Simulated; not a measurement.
## Eu₇O₈: geometry relaxation (part 1 of 4)

The run: geometry relaxation of Eu₇O₈ (defect cell, 15 atoms in the cell). Method and program: DFT PBEsol, scalar-relativistic, plane waves, PAW, spin-polarised.

It belongs to a series of runs on one base structure; here: V_Eu, charge +0, atoms relaxed at the host's cell. Figures and captions count atoms from 1; the log counts them from 0 in places.

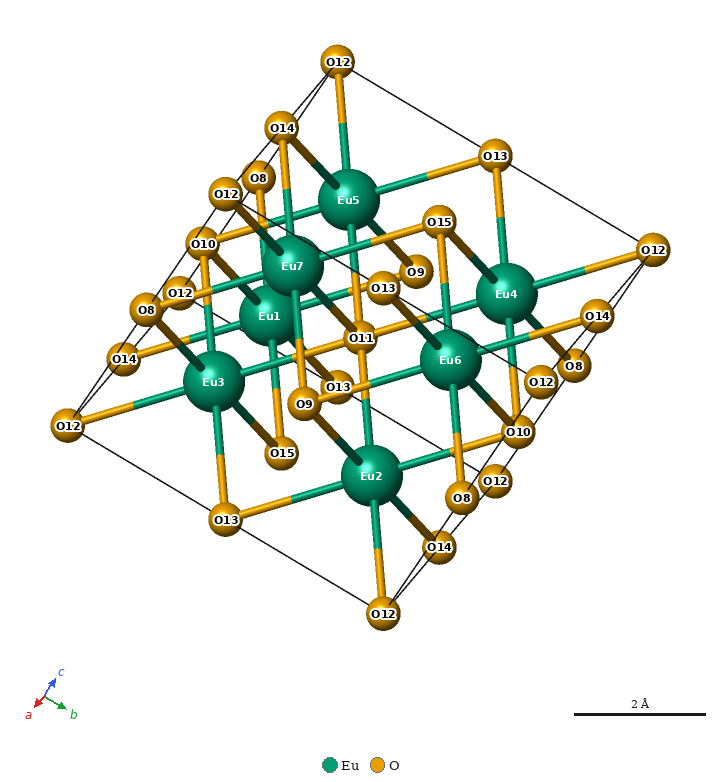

Figure 1. The starting structure (ball-and-stick view of the cell of the calculation, seen at an oblique angle; atoms are numbered from 1 in the order of the input). An atom can appear more than once, as a periodic image. Near neighbours in the periodic cell (some may lie outside the picture): Eu has 6 O at 2.48 Å; O has 5 Eu at 2.48 Å; O has 6 Eu at 2.48 Å.

### The input
```yaml
crystal:
  lattice:
    - [0.0, 4.9679900654, -4.9679900654]
    - [4.9679900654, 4.9679900654, 0.0]
    - [4.9679900654, 0.0, -4.9679900654]
  atoms:
    - { symbol: Eu, position: [0.25, 0.25, 0.25], spin: 7.17 }
    - { symbol: Eu, position: [0.75, 0.75, 0.25], spin: 7.17 }
    - { symbol: Eu, position: [0.75, 0.25, 0.25], spin: 7.17 }
    - { symbol: Eu, position: [0.25, 0.75, 0.75], spin: 7.17 }
    - { symbol: Eu, position: [0.25, 0.25, 0.75], spin: 7.17 }
    - { symbol: Eu, position: [0.75, 0.75, 0.75], spin: 7.17 }
    - { symbol: Eu, position: [0.75, 0.25, 0.75], spin: 7.17 }
    - { symbol: O, position: [0.0, 0.0, 0.5] }
    - { symbol: O, position: [0.0, 0.5, 0.5] }
    - { symbol: O, position: [0.5, 0.0, 0.5] }
    - { symbol: O, position: [0.5, 0.5, 0.5] }
    - { symbol: O, position: [0.0, 0.0, 1.0] }
    - { symbol: O, position: [0.0, 0.5, 1.0] }
    - { symbol: O, position: [0.5, 0.0, 1.0] }
    - { symbol: O, position: [0.5, 0.5, 1.0] }
basis:
  ecutwfc: 420
  xc_grid: 2
kpoints:
  mp_grid: { grid: [4, 4, 4], shift: [0.0, 0.0, 0.0] }
hamiltonian:
  xc: pbesol
scf:
  occupations: { method: gaussian, width: 0.05 }
  lower_state_search: "off"
output:
  forces: true
  stress: false
  eigenvalues: true
  populations: true
  write_density: true
  write_potential: true
  elf: true
  volumetric_format: npy
magnetization:
  spin_polarized: true
relax:
  adjacent_minimum: "off"
  f_tol: 0.03
  max_steps: 40
```

Hardware: 8 threads of Arm Neoverse V1, 24 GiB of memory available, shared host.

Run as:
```bash
dft run input.yaml --threads 8 --pin off --max-ram 14336MiB --backend cpu --events-out ev --progress --plain --runs-dir out
```

### Log
```
Eu: projections on atomic orbitals take those of the free atom [Kr 4d10] 4f7 5s2 5p6 5d0 6s2, of charge +0.00 (hamiltonian.pseudopotentials.projection_atoms); the dataset's partial waves leave at most 1.0e-3 of an orbital's norm unspanned inside its sphere
Engine: dft, aarch64-unknown-linux-gnu
Pseudopotentials: kind: paw
Pseudopotential: Eu, paw, valence charge 17, recommended cutoff 420 eV (normal), Eu.paw
Pseudopotential: O, paw, valence charge 6, recommended cutoff 420 eV (normal), O.paw
Functional definition: PBEsol
  exchange = pbesol_x
  correlation = pbesol_c
Crystal: 15 atoms, lattice volume = 245.229 Å³
Basis set: ecut = 420 eV, 4813 PW (Γ), exchange–correlation on 96×96×96 points (8 copies of the dense FFT grid, shifted against one another)
Bands: 131, of which v1, the nominal top of the filled ones, is band 84 counted from 1 (83 counted from 0)
Symmetry: 48 space group operations
Space group: Fm-3m (ITA 225), of the structure as read, at distance tolerance 6.3e-5 Å
Magnetic group: BNS 225.116 (UNI 1618), of the structure as read, at distance tolerance 6.3e-5 Å
k-points: 8 of 64
Non-local potential: Eu, projectors of the file, l = 0: 3, l = 1: 2, l = 2: 2, l = 3: 3
Non-local potential: O, projectors of the file, l = 0: 2, l = 1: 2, l = 2: 1
PAW form: soft (Blöchl's): semilocal exchange-correlation on the pseudo side does not see the compensation charge
PAW frozen core: Eu, regenerated for the run's functional, and the local potential with it (the file was generated under x = pbe(κ = 0.804, μ = 0.2195149727645171), c = pbe(β = 0.06672455060314922))
PAW frozen core: O, regenerated for the run's functional, and the local potential with it (the file was generated under x = pbe(κ = 0.804, μ = 0.2195149727645171), c = pbe(β = 0.06672455060314922))
PAW one-centre angular grid: Eu, 590 points (default); XC on 64 Gauss nodes
PAW one-centre angular grid: O, 110 points (default); XC on 64 Gauss nodes
Initial density: superposition of atomic densities (chi_scale 0.1, normalization cell)
Starting moments: Σ|m| = 50.19 μB on 7 of 15 sites
Initial wavefunctions: pseudopotential atomic-orbital guess
Functional: x = pbesol(κ = 0.804, μ = 0.12345679012345678), c = pbesol(β = 0.046)
SCF iter   1: F=—  HF=-65153.549821 eV  |F-HF|=—  |Δ(HF+E_count)|=         —  Δρ=2.72e-1 (↑2.72e-1 ↓2.65e-1)  dr2=4.30e1  dr2_m=1.54e2  M=47.000 μB ∫|m|=48.581 μB  β_m=1.00  ethr=3.10e-3  ⟨swp⟩=5.9  Hψ=7371  notcnv=0  defer=70
preconditioner: auto → Kerker (q_TF=auto, 2.559 Å⁻¹)  [metal: Δε(μ)=0.006 eV  Ē_g=12.375 eV  σ=0.050 eV  W_gap=0.07  n_scr=64 (ndim 8)  ℏωp=29.3 eV  f_vac=0.012  D(μ)=45.19/eV (n_scr^D=820)]
spin=Collinear: Kerker preconditioning applied to the charge; magnetization (m = ρ↑ − ρ↓) channel mixes plain (no charge-response kernel on spin).
SCF iter   2: F=—  HF=-65108.508759 eV  |F-HF|=—  |Δ(HF+E_count)|=    4.50e1  Δρ=1.21e-1 (↑1.21e-1 ↓3.40e-2)  dr2=4.43e1  dr2_m=8.96e0  M=47.000 μB ∫|m|=48.391 μB  β_m=0.30  ethr=3.10e-3  ⟨swp⟩=3.0  Hψ=5169  notcnv=0  defer=273
SCF iter   3: F=—  HF=-65146.086121 eV  |F-HF|=—  |Δ(HF+E_count)|=    3.76e1  Δρ=4.05e-1 (↑1.91e-1 ↓4.05e-1)  dr2=7.46e2  dr2_m=8.09e1  M=33.000 μB ∫|m|=34.742 μB  β_m=0.30  ethr=3.10e-3  ⟨swp⟩=5.8  Hψ=7138  notcnv=0  defer=276
SCF iter   4: F=—  HF=-65145.027709 eV  |F-HF|=—  |Δ(HF+E_count)|=    1.06e0  Δρ=9.59e-2 (↑7.03e-2 ↓9.59e-2)  dr2=2.98e1  dr2_m=9.62e0  M=46.965 μB ∫|m|=48.280 μB  β_m=1.00  ethr=3.10e-3  ⟨swp⟩=5.0  Hψ=5091  notcnv=0  defer=278
SCF iter   5: F=—  HF=-65150.394642 eV  |F-HF|=—  |Δ(HF+E_count)|=    5.37e0  Δρ=8.19e-2 (↑8.19e-2 ↓4.49e-2)  dr2=4.59e0  dr2_m=8.92e0  M=47.000 μB ∫|m|=48.457 μB  β_m=0.30  ethr=3.10e-3  ⟨swp⟩=3.4  Hψ=4724  notcnv=0  defer=274
SCF iter   6: F=—  HF=-65156.056732 eV  |F-HF|=—  |Δ(HF+E_count)|=    5.66e0  Δρ=7.00e-2 (↑7.00e-2 ↓2.87e-2)  dr2=5.19e0  dr2_m=5.40e0  M=47.000 μB ∫|m|=48.459 μB  β_m=0.30  ethr=2.75e-3  ⟨swp⟩=3.0  Hψ=3643  notcnv=0  defer=274
SCF iter   7: F=—  HF=-65158.994343 eV  |F-HF|=—  |Δ(HF+E_count)|=    2.94e0  Δρ=5.64e-2 (↑5.64e-2 ↓1.90e-2)  dr2=4.32e0  dr2_m=3.15e0  M=47.000 μB ∫|m|=48.508 μB  β_m=0.30  ethr=2.75e-3  ⟨swp⟩=2.8  Hψ=2353  notcnv=0  defer=274
SCF iter   8: F=—  HF=-65159.943920 eV  |F-HF|=—  |Δ(HF+E_count)|=   9.50e-1  Δρ=3.64e-2 (↑3.64e-2 ↓1.37e-2)  dr2=1.95e0  dr2_m=1.38e0  M=47.000 μB ∫|m|=48.503 μB  β_m=0.30  ethr=2.59e-3  ⟨swp⟩=3.3  Hψ=3552  notcnv=0  defer=274
SCF iter   9: F=—  HF=-65160.575534 eV  |F-HF|=—  |Δ(HF+E_count)|=   6.32e-1  Δρ=3.33e-2 (↑3.33e-2 ↓9.03e-3)  dr2=2.14e0  dr2_m=9.70e-1  M=47.000 μB ∫|m|=48.534 μB  β_m=0.30  ethr=1.17e-3  ⟨swp⟩=2.0  Hψ=2636  notcnv=0  defer=274
Mixer restart at iter 9: flushing history
spin-set hold released at iteration 9 (site moments contracting): the magnetisation degrees of freedom join the quasi-Newton model from the next iteration; the mixer history was flushed
SCF iter  10: F=—  HF=-65161.594641 eV  |F-HF|=—  |Δ(HF+E_count)|=    1.02e0  Δρ=1.16e-1 (↑1.16e-1 ↓6.39e-3)  dr2=4.12e1  dr2_m=6.96e0  M=46.989 μB ∫|m|=48.389 μB  β_m=0.10  ethr=1.17e-3  ⟨swp⟩=5.1  Hψ=5230  notcnv=0  defer=284  recentre
SCF iter  11: F=—  HF=-65160.722243 eV  |F-HF|=—  |Δ(HF+E_count)|=   8.72e-1  Δρ=3.27e-2 (↑3.27e-2 ↓7.78e-3)  dr2=2.18e0  dr2_m=8.88e-1  M=47.000 μB ∫|m|=48.537 μB  β_m=0.02  ethr=1.17e-3  ⟨swp⟩=5.8  Hψ=6409  notcnv=0  defer=266
SCF iter  12: F=—  HF=-65160.700875 eV  |F-HF|=—  |Δ(HF+E_count)|=   2.14e-2  Δρ=2.58e-2 (↑2.58e-2 ↓7.13e-3)  dr2=1.32e0  dr2_m=5.89e-1  M=47.000 μB ∫|m|=48.559 μB  β_m=0.02  ethr=1.17e-3  ⟨swp⟩=2.7  Hψ=2546  notcnv=0  defer=265
SCF iter  13: F=—  HF=-65160.915040 eV  |F-HF|=—  |Δ(HF+E_count)|=   2.14e-1  Δρ=3.10e-2 (↑3.10e-2 ↓5.62e-3)  dr2=2.16e0  dr2_m=7.32e-1  M=47.000 μB ∫|m|=48.545 μB  β_m=0.05  ethr=7.88e-4  ⟨swp⟩=3.0  Hψ=3010  notcnv=0  defer=265
SCF iter  14: F=—  HF=-65161.089132 eV  |F-HF|=—  |Δ(HF+E_count)|=   1.74e-1  Δρ=2.58e-2 (↑2.58e-2 ↓1.61e-3)  dr2=1.85e0  dr2_m=4.14e-1  M=47.000 μB ∫|m|=48.568 μB  β_m=0.05  ethr=7.88e-4  ⟨swp⟩=2.2  Hψ=2515  notcnv=0  defer=265
SCF iter  15: F=—  HF=-65161.035839 eV  |F-HF|=—  |Δ(HF+E_count)|=   5.33e-2  Δρ=1.88e-2 (↑1.88e-2 ↓1.16e-3)  dr2=1.11e0  dr2_m=2.03e-1  M=47.000 μB ∫|m|=48.593 μB  β_m=0.04  ethr=7.88e-4  ⟨swp⟩=3.0  Hψ=2667  notcnv=0  defer=266
SCF iter  16: F=—  HF=-65161.028984 eV  |F-HF|=—  |Δ(HF+E_count)|=   6.86e-3  Δρ=1.78e-2 (↑1.78e-2 ↓1.18e-3)  dr2=1.01e0  dr2_m=1.83e-1  M=47.000 μB ∫|m|=48.596 μB  β_m=0.04  ethr=6.68e-4  ⟨swp⟩=2.6  Hψ=2631  notcnv=0  defer=267
SCF iter  17: F=—  HF=-65161.035114 eV  |F-HF|=—  |Δ(HF+E_count)|=   6.13e-3  Δρ=1.86e-2 (↑1.86e-2 ↓1.17e-3)  dr2=1.10e0  dr2_m=2.00e-1  M=47.000 μB ∫|m|=48.594 μB  β_m=0.02  ethr=6.07e-4  ⟨swp⟩=1.6  Hψ=1973  notcnv=0  defer=267
SCF iter  18: F=—  HF=-65160.981334 eV  |F-HF|=—  |Δ(HF+E_count)|=   5.38e-2  Δρ=3.53e-3 (↑3.53e-3 ↓1.22e-3)  dr2=3.34e-2  dr2_m=7.36e-3  M=47.000 μB ∫|m|=48.616 μB  β_m=0.04  ethr=6.07e-4  ⟨swp⟩=3.9  Hψ=3155  notcnv=0  defer=273
SCF iter  19: F=—  HF=-65160.982341 eV  |F-HF|=—  |Δ(HF+E_count)|=   1.01e-3  Δρ=2.97e-3 (↑2.97e-3 ↓1.17e-3)  dr2=5.67e-2  dr2_m=6.56e-3  M=47.000 μB ∫|m|=48.615 μB  β_m=0.04  ethr=2.00e-5  ⟨swp⟩=2.4  Hψ=2900  notcnv=0  defer=271
SCF iter  20: F=—  HF=-65160.981428 eV  |F-HF|=—  |Δ(HF+E_count)|=   9.13e-4  Δρ=1.16e-3 (↑1.11e-3 ↓1.16e-3)  dr2=2.11e-2  dr2_m=1.85e-3  M=47.000 μB ∫|m|=48.617 μB  β_m=0.21  ethr=2.00e-5  ⟨swp⟩=1.9  Hψ=2083  notcnv=0  defer=271
SCF iter  21: F=—  HF=-65160.982924 eV  |F-HF|=—  |Δ(HF+E_count)|=   1.50e-3  Δρ=2.66e-3 (↑2.66e-3 ↓4.45e-4)  dr2=3.25e-2  dr2_m=4.48e-3  M=47.000 μB ∫|m|=48.635 μB  β_m=0.26  ethr=1.27e-5  ⟨swp⟩=2.4  Hψ=2888  notcnv=0  defer=271
SCF iter  22: F=—  HF=-65160.984465 eV  |F-HF|=—  |Δ(HF+E_count)|=   1.54e-3  Δρ=5.55e-3 (↑5.55e-3 ↓3.69e-4)  dr2=8.93e-2  dr2_m=1.71e-2  M=47.000 μB ∫|m|=48.654 μB  β_m=0.63  ethr=1.27e-5  ⟨swp⟩=3.4  Hψ=2972  notcnv=0  defer=272  recentre
SCF iter  23: F=—  HF=-65160.983930 eV  |F-HF|=—  |Δ(HF+E_count)|=   5.35e-4  Δρ=3.75e-3 (↑3.75e-3 ↓1.88e-4)  dr2=4.28e-2  dr2_m=7.90e-3  M=47.000 μB ∫|m|=48.647 μB  β_m=0.72  ethr=1.27e-5  ⟨swp⟩=2.9  Hψ=2761  notcnv=0  defer=275
SCF iter  24: F=—  HF=-65160.984977 eV  |F-HF|=—  |Δ(HF+E_count)|=   1.05e-3  Δρ=4.94e-3 (↑4.94e-3 ↓1.36e-4)  dr2=7.19e-2  dr2_m=1.36e-2  M=47.000 μB ∫|m|=48.652 μB  β_m=0.63  ethr=1.27e-5  ⟨swp⟩=2.1  Hψ=2391  notcnv=0  defer=275
SCF iter  25: F=—  HF=-65160.983807 eV  |F-HF|=—  |Δ(HF+E_count)|=   1.17e-3  Δρ=2.89e-3 (↑2.89e-3 ↓1.08e-4)  dr2=2.42e-2  dr2_m=4.81e-3  M=47.000 μB ∫|m|=48.656 μB  β_m=0.58  ethr=1.27e-5  ⟨swp⟩=3.1  Hψ=2898  notcnv=0  defer=275
SCF iter  26: F=—  HF=-65160.983492 eV  |F-HF|=—  |Δ(HF+E_count)|=   3.15e-4  Δρ=9.55e-4 (↑9.55e-4 ↓4.98e-5)  dr2=2.69e-3  dr2_m=5.30e-4  M=47.000 μB ∫|m|=48.653 μB  β_m=0.69  ethr=1.27e-5  ⟨swp⟩=1.4  Hψ=2178  notcnv=0  defer=271
SCF iter  27: F=—  HF=-65160.983546 eV  |F-HF|=—  |Δ(HF+E_count)|=   5.42e-5  Δρ=1.10e-3 (↑1.10e-3 ↓2.63e-5)  dr2=3.64e-3  dr2_m=6.78e-4  M=47.000 μB ∫|m|=48.653 μB  β_m=0.39  ethr=1.61e-6  ⟨swp⟩=1.2  Hψ=1923  notcnv=0  defer=271
SCF iter  28: F=—  HF=-65160.983475 eV  |F-HF|=—  |Δ(HF+E_count)|=   7.17e-5  Δρ=1.94e-5 (↑1.90e-5 ↓1.94e-5)  dr2=7.17e-6  dr2_m=1.58e-7  M=47.000 μB ∫|m|=48.651 μB  β_m=0.70  ethr=1.61e-6  ⟨swp⟩=1.4  Hψ=1928  notcnv=0  defer=271
SCF iter  29: F=-65160.983473 eV  HF=-65160.983475 eV  |F-HF|=1.96e-6  |Δ(HF+E_count)|=   2.47e-7  Δρ=1.12e-5 (↑1.12e-5 ↓9.28e-6)  dr2=2.56e-6  dr2_m=3.49e-8  M=47.000 μB ∫|m|=48.651 μB  ethr=4.29e-9  ⟨swp⟩=20.0  Hψ=19097  notcnv=0
SCF 1 converged in 29 iterations: F = -65160.983473 eV  dr2 = 2.56e-6
  greatest PAW one-centre occupation: 1.000 electrons in one spin orbital (limit 2), on the Eu atom at site 6 (counted from 0), in its partial waves of l = 0
relax step   1: F+E_penalty+E_count = -65160.98347290 eV  Δ(F+E_penalty+E_count) = +0.000e0 eV  max|allowed force component| = 1.296e0 eV/Å  Δτ_max = 0.0000 Å  (29 SCF iters, dr2 threshold 2.25e-5 eV, accepted)
Initial density: handed on by an earlier stage of this run
Starting moments: Σ|m| = 50.19 μB on 7 of 15 sites; this step starts from the density that it was given
Initial wavefunctions: those handed on with the density
iter 1 solved again at ethr=1.15e-3 eV; its pass at ethr=3.10e-3 eV (dr2=1.91e0 eV) is discarded
```

Time and hardware: the PBEsol relaxation behind this (15 atoms in its input) took 49 s of wall time on 8 threads of Arm Neoverse V1. The machine was shared, so the time is rough. The program was a development build.
